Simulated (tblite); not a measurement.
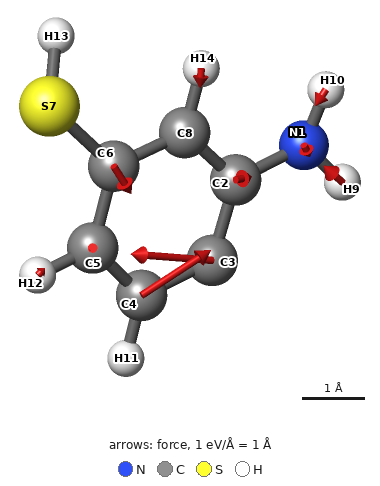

Starting geometry of C$_{6}$H$_{6}$NS (multiplicity 2) with the computed forces as red arrows. The picture is a ball-and-stick view, seen at a tilt.

These are results of GFN2-xTB geometry optimisation, gas phase in tblite, not measurements. 

Q: Is this structure relaxed? If not, where do the atoms go?

A: It isn't relaxed: the largest force vector, on C3, is 1.65 eV/Å. The final displacements have little in common with the starting forces (cosine between the two patterns 0.14). The atom that moves furthest after the best rigid fit is H13 (0.56 Å). By element the largest moves are H 0.56 Å, S 0.23 Å, C 0.14 Å, N 0.09 Å. Near-neighbour distances that change, for instance: C3–C4 1.390 → 1.356 Å, C8–H14 1.092 → 1.082 Å, C2–C3 1.387 → 1.378 Å, C5–C6 1.395 → 1.386 Å. Among the angles between lasting bonds that change: C2–N1–H10 121.7° → 116.6°, C2–C3–C4 122.3° → 125.3°, C2–N1–H9 118.6° → 116.0°. Among other motions, torsion angles change about C6–S7 by about 35°. After 54 geometry steps the energy has fallen by 0.118 eV. Cost: 0.26 s on 1 thread of Arm Neoverse V2, with other jobs on the host.
